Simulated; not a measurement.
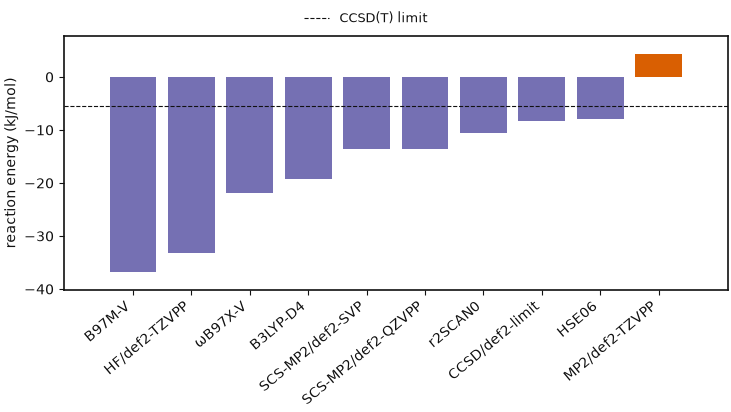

Electronic reaction energy of CH₇SSbSi (C[SiH2][SbH][SH]) + HF (F) → SbH₂SF ([F][SbH][SH]) + CH₆Si (C[SiH3]) (SMILES in brackets) at several levels (functionals in def2-TZVPP unless a basis is named), isolated molecules at PBE0-D4 triple-zeta geometries, minima by their frequencies, no zero-point or thermal terms. The line is frozen-core CCSD(T) at the basis limit (MP2 extrapolated from triple and quadruple zeta, plus CCSD(T) less MP2 in a smaller set). No dispersion term is added to r2SCAN0 and HSE06. The distance of SCS-MP2/def2-SVP, SCS-MP2/def2-QZVPP and MP2/def2-TZVPP to the limit includes basis error. Core potentials past Kr.

Q: What range do the values span, the line included?

A: From −36.8 kJ/mol (B97M-V) to 4.3 kJ/mol (MP2/def2-TZVPP).

Q: Which level comes closest to the line (CCSD(T) limit), and which misses most?

A: Closest HSE06 (−7.9 kJ/mol), against −5.4 kJ/mol; farthest B97M-V (−36.8 kJ/mol).

Known limits of this run: outer-core shells are correlated without core-valence functions, which makes the correlated values less sure; spin-orbit coupling is left out, and with Sb it can shift these values; one conformer of each flexible molecule.
